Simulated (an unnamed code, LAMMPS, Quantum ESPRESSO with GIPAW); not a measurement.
# From 11B NMR to local structure in Si5B4Li4O18

The model is a borosilicate glass of 31 atoms, Si5B4Li4O18, relaxed by DFT. Its 11B parameters were calculated by GIPAW (PBE, shifts against BF3·OEt2), field gradients by PAW.

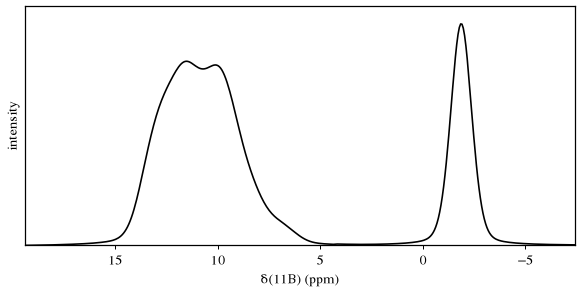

Simulated spectrum: 11B fast MAS, 16.4 T (224.1 MHz), central transition to second order, lines broadened by 1.2 ppm; rigid lattice, with dipolar and J couplings and satellite transitions left out. Well-separated maxima, weaker and overlapping ones left out (ppm: height): 11.5: 0.83, -1.9: 1.00.

| line | δ_iso (ppm) | span on the shift scale (ppm) | \|C_Q\| (MHz) | η_Q |
| --- | --- | --- | --- | --- |
| 1 | 14.5 | 11.4 | 2.54 | 0.16 |
| 2 | 14.2 | 61.9 | 2.46 | 0.55 |
| 3 | 13.4 | 22.6 | 2.42 | 0.30 |
| 4 | -1.8 | 10.4 | 0.36 | 0.98 |

**Question.** What surrounds the B atoms behind each line?

In the model: B[3]: lines 1, 2, 3; B[4]: line 4. The classes stand apart in shift or in quadrupolar coupling.

| atom | surroundings | further | mean bond (Å) | bridge angle (°) | δ_iso (ppm) |
| --- | --- | --- | --- | --- | --- |
| B8 | B[3] | next 1 B, 2 Si | 1.375 | 134 | 14.5 |
| B6 | B[3] | next 2 Si | 1.379 | 137 | 14.2 |
| B9 | B[3] | next 1 B, 2 Si | 1.382 | 136 | 13.4 |
| B7 | B[4] | next 2 B, 2 Si | 1.488 | 136 | -1.8 |

Higher coordination shields B: the mean shift drops by 16 ppm for each further neighbour, judged on single atoms in some classes. Planar BO3 has the far larger coupling (P_Q 2.5 against 0.4 MHz), which broadens its line and pulls it towards the narrow BO4 line, the more so the weaker the magnet. A cell this small, quenched at 20 K/ps, samples local units but gives no reliable shares of them. Strain and the lack of motion tend to raise the couplings of tetrahedral and modifier sites above measured ones. The k mesh (2×2×2, shifted) is coarse and was not converged for this cell. The reference line of 11B has a scatter of 0.19 ppm.

Measured cost of this study's runs, whether or not they are used above (PBE, Li4Si5B4O18, 31 atoms, k-mesh 2×2×2), on shared hosts:

| program | run | cutoff | hardware | wall time |
| --- | --- | --- | --- | --- |
| unnamed code | SCF and fields at the nuclei | 420 eV | 4 threads of Arm Neoverse V1 | 9.9 s |

Each time is that of one step. Some steps read the files of earlier runs, which need not all be listed here.

[Hosts, paths, dates, database ids (printed as entryN), source tags and the programs' standing remarks are cut or masked in the printed files.]

[Where a shifted k mesh is named, it is that of the shielding runs; field gradients and relaxations by the unnamed code can have run on the unshifted mesh.]

[This study's Quantum ESPRESSO runs used a patched development version (8.0dev).]
